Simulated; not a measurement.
**Single-point calculation, with input and output: Ti**

- system: Ti (P6/mmm, 1 atom in the cell)
- method: DFT PBE, scalar-relativistic, plane waves, PAW, no spin polarisation

The structure was built on a prototype by a generator; it need not be a known phase. It belongs to a series of runs on one base structure; here: simple hexagonal type (P6/mmm, No. 191).

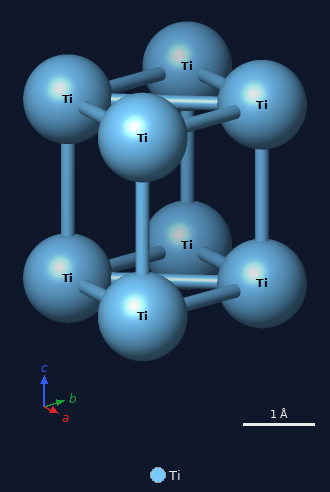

The input geometry (ball-and-stick view of the cell of the calculation, seen slightly off an axis). Near neighbours in the crystal (not all of them lie inside the picture): Ti has 8 Ti at 2.59 to 2.78 Å.

The input
```yaml
crystal:
  lattice:
    - [2.7753562304, 0.0, 0.0]
    - [-1.3876781152, 2.4035290001, 0.0]
    - [0.0, 0.0, 2.5932234778]
  atoms:
    - { symbol: Ti, position: [0.0, 0.0, 0.0] }
basis:
  ecutwfc: 420
kpoints:
  mp_grid: { grid: [9, 9, 8] }
hamiltonian:
  xc: pbe
scf:
  occupations: { method: gaussian, width: 0.1 }
  lower_state_search: "off"
output:
  forces: true
  stress: true
  eigenvalues: true
```

Output
```
Engine: dft, x86_64-unknown-linux-gnu
Pseudopotentials: kind: paw
Pseudopotential: Ti, paw, valence charge 12, recommended cutoff 420 eV (normal), Ti.paw
Functional definition: PBE
  parameter kappa = 0.804
  parameter beta = 0.06672455060314922
  exchange = pbe_x(kappa = kappa, mu = beta*pi^2/3)
  correlation = pbe_c(beta = beta)
Crystal: 1 atoms, lattice volume = 17.298 Å³
Basis set: ecut = 420 eV, 333 PW (Γ), exchange–correlation on 40×40×36 points (8 copies of the dense FFT grid, shifted against one another)
Bands: 10, of which v1, the nominal top of the filled ones, is band 6 counted from 1 (5 counted from 0)
Symmetry: 24 space group operations
Space group: P6/mmm (ITA 191), of the structure as read, at distance tolerance 2.6e-5 Å
k-points: 60 of 648
Non-local potential: Ti, projectors of the file, l = 0: 3, l = 1: 2, l = 2: 3, l = 3: 1
PAW form: soft (Blöchl's): semilocal exchange-correlation on the pseudo side does not see the compensation charge
PAW one-centre angular grid: Ti, 590 points (default); XC on 64 Gauss nodes
Initial density: superposition of atomic densities (neutral atoms: chi_scale 0, normalization atom), corrected by the library's trained network
Initial wavefunctions: pseudopotential atomic-orbital guess
Functional: x = pbe(κ = 0.804, μ = 0.2195149727645171), c = pbe(β = 0.06672455060314922)
SCF iter   1: F=—  HF=-2499.270613 eV  |F-HF|=—  |Δ(HF+E_count)|=         —  Δρ=1.07e-2  dr2=1.28e-2  ethr=1.77e-3  ⟨swp⟩=4.5  Hψ=3224  notcnv=0
preconditioner: auto → none  [metal: Δε(μ)=0.035 eV  Ē_g=4.217 eV  σ=0.100 eV  W_gap=0.19  n_scr=2 (ndim 8)  ℏωp=17.9 eV  f_vac=0.000  D(μ)=1.98/eV (n_scr^D=26)  sad-step TF]
SCF iter   2: F=—  HF=-2499.266367 eV  |F-HF|=—  |Δ(HF+E_count)|=   4.25e-3  Δρ=3.78e-3  dr2=1.89e-3  ethr=1.06e-4  ⟨swp⟩=1.0  Hψ=1080  notcnv=0
SCF iter   3: F=—  HF=-2499.265884 eV  |F-HF|=—  |Δ(HF+E_count)|=   4.83e-4  Δρ=4.92e-4  dr2=1.80e-5  ethr=1.58e-5  ⟨swp⟩=2.2  Hψ=848  notcnv=0
SCF iter   4: F=—  HF=-2499.265884 eV  |F-HF|=—  |Δ(HF+E_count)|=   3.58e-7  Δρ=2.62e-4  dr2=1.15e-5  ethr=1.50e-7  ⟨swp⟩=2.0  Hψ=968  notcnv=0
SCF iter   5: F=—  HF=-2499.265882 eV  |F-HF|=—  |Δ(HF+E_count)|=   2.51e-6  Δρ=5.83e-5  dr2=2.25e-7  ethr=9.62e-8  ⟨swp⟩=3.0  Hψ=981  notcnv=0
SCF iter   6: F=-2499.265882 eV  HF=-2499.265882 eV  |F-HF|=2.04e-9  |Δ(HF+E_count)|=   2.45e-7  Δρ=6.84e-6  dr2=6.60e-9  ethr=8.33e-10  ⟨swp⟩=5.0  Hψ=2686  notcnv=0
SCF 1 converged in 6 iterations: F = -2499.265882 eV  dr2 = 6.60e-9
  greatest PAW one-centre occupation: 0.999 electrons in one spin orbital (limit 2), on the Ti atom at site 0 (counted from 0), in its partial waves of l = 0
```

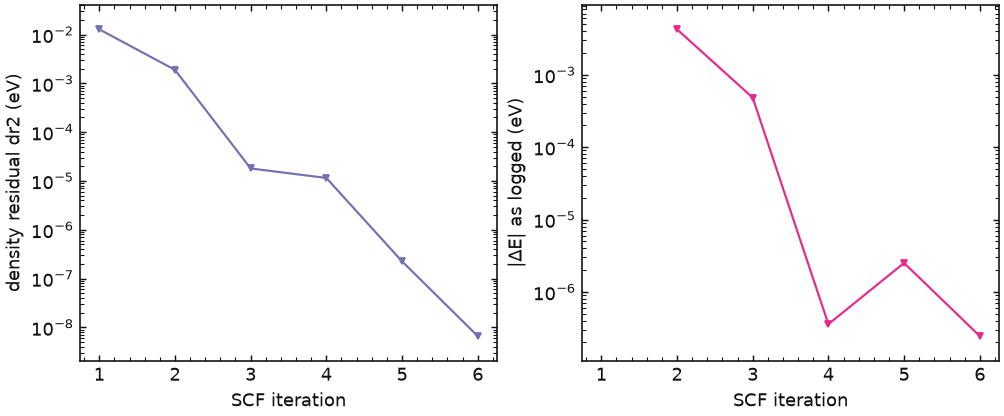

Convergence of the self-consistent field: density residual dr2 and size of the energy change against the SCF iteration. The residual falls at every step.

```
SCF converged after 6 iterations
Free energy (F): -2499.265882 eV
Harris-Foulkes:  -2499.265882 eV  (|F-HF|=2.04e-9)
Internal energy: -2499.254779 eV  (E = F + TS)
E sigma→0 (E₀):  -2499.260330 eV
Entropy (-TS):   -0.011104 eV (-11.104 meV/atom)
Fermi energy:    13.125286 eV
--- Per-component energies (eV) ---
  E_band       = -156.399488
  E_kinetic    = 273.821998
  E_local      = -834.029597  (includes V_loc(G=0)·N_el)
  E_nonlocal   = 9.275774
  E_hartree    = 344.379664
  E_xc         = -97.545005
  E_vxc        = -122.056375  (∫ρ·V_xc dr)
  E_paw        = -1048.370737  (= ΣΔE_a)
  E_vpaw       = -172.168561  (= ΣTr[D̂ρ^β])
  E_aug_tail   = 0.000119  (compensation charges beyond the density's cutoff)
  E_ewald      = -1146.786994
  E_smearing   = -0.011104  (= −TS)
  E_closure    = 0.000000  (closes the sum)
  Σ components = -2499.265882   (vs F -2499.265882, Δ=0.00e0)
--- Forces (eV/Å), atoms counted from 1 ---
  atom   1  Ti     0.00000000     0.00000000     0.00000000
  max |Σ_I F_I| component: 8.22e-33 eV/Å
--- Stress (GPa, compression-positive) ---
       -1.453148      -0.000000       0.000000
       -0.000000      -1.453148       0.000000
        0.000000       0.000000       8.635639
  P = ⅓ Tr σ = 1.9098 GPa (19.098 kbar)
--- Band table (eV; the first three rows and the last of 60) ---
  k-point 0: bands = ["-43.3499", "-19.1353", "-19.1353", "-19.1303", "7.3577", "11.8269", "14.2579", "14.2579", "17.2373", "17.2373"]
  k-point 1: bands = ["-43.3281", "-19.2818", "-19.1224", "-19.1224", "7.7658", "12.1291", "14.3342", "14.3342", "16.9239", "16.9239"]
  k-point 2: bands = ["-43.2752", "-19.6377", "-19.0910", "-19.0910", "8.8564", "12.8295", "14.5242", "14.5242", "16.2340", "16.2340"]
  k-point 59: bands = ["-43.0471", "-19.9421", "-19.5635", "-19.5635", "11.9515", "11.9515", "14.4386", "14.4386", "17.8258", "22.6104"]
```

Summary

| quantity | value |
| --- | --- |
| outcome | converged |
| space group (tolerance 0.01 Å) | P6/mmm (191) |
| electrons treated | 12 |
| free energy | −2499.2659 eV |
| Fermi energy | 13.125 eV |
| gap on the k-point mesh | none (metallic) |
| pressure | 1.91 GPa |
| largest force (length of the vector) | under 0.001 eV/Å |
| hardware | 1 thread of an x86-64 CPU, shared host |
| wall time | 0.64 s |
| peak memory | 0.33 GiB |
